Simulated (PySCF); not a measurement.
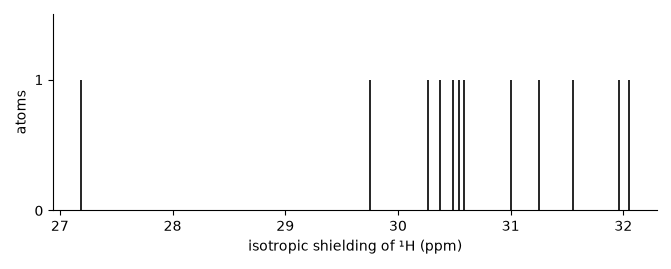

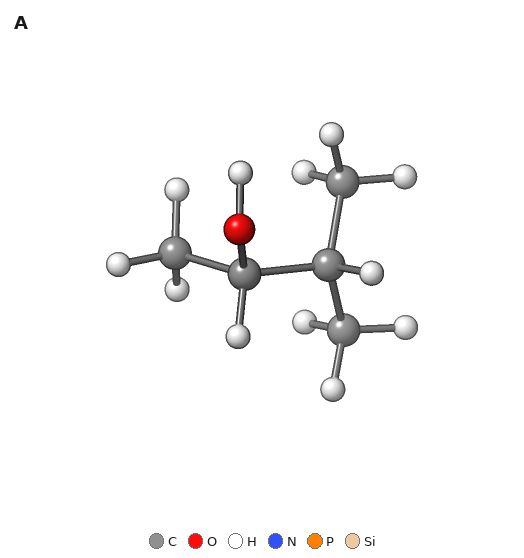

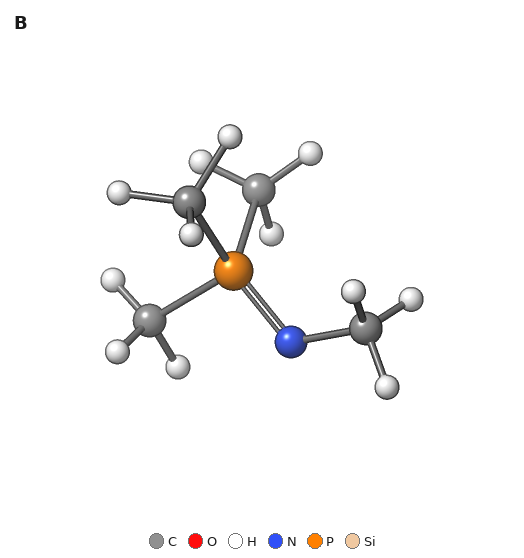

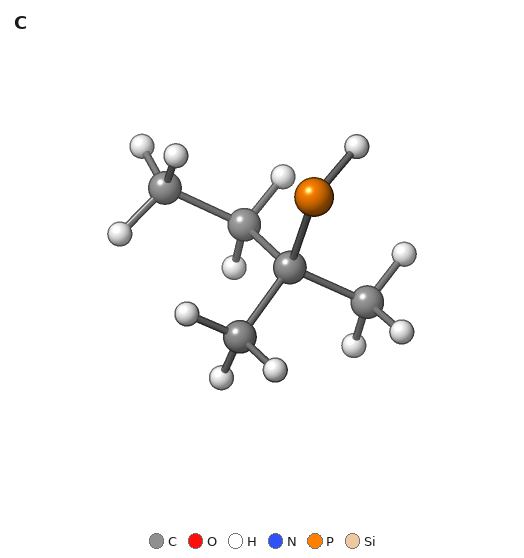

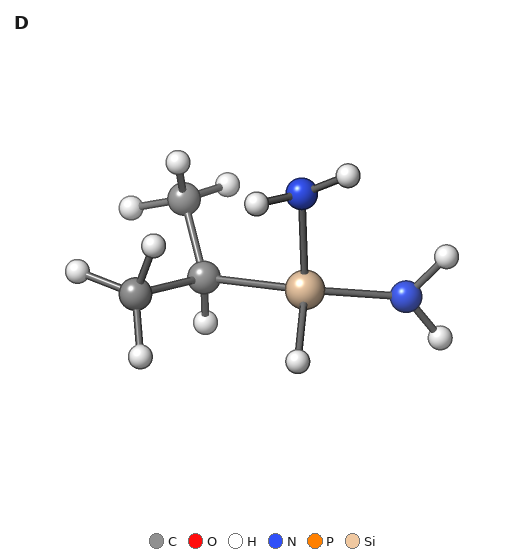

The sticks are computed shieldings of one of the molecules, for one fixed geometry (GFN2-xTB) with near-equal lines merged to their mean. Low shielding means a high chemical shift. Method: GIAO PBE0/pcSseg-1 NMR shielding, non-relativistic, gas phase (PySCF 2.14.0).

Question: Match the spectrum to a structure.

Answer: C, `CCC(C)(C)[PH-]`. Its 12 H atoms give lines at 27.18, 29.75, 30.27, 30.37, 30.49, 30.54, 30.58, 31.00, 31.25, 31.55, 31.96, 32.05 ppm.

The geometry is semi-empirical. Around P such bond lengths and angles can be off by a tenth of an ångström or more and by several degrees, and values that hang on the shape move with them.

Time and hardware: 4 timed runs behind this (PBE0/pcSseg-1 NMR shielding; inputs of 18 atoms) needed 53 to 99 s of wall time each, on one thread (processor not recorded).
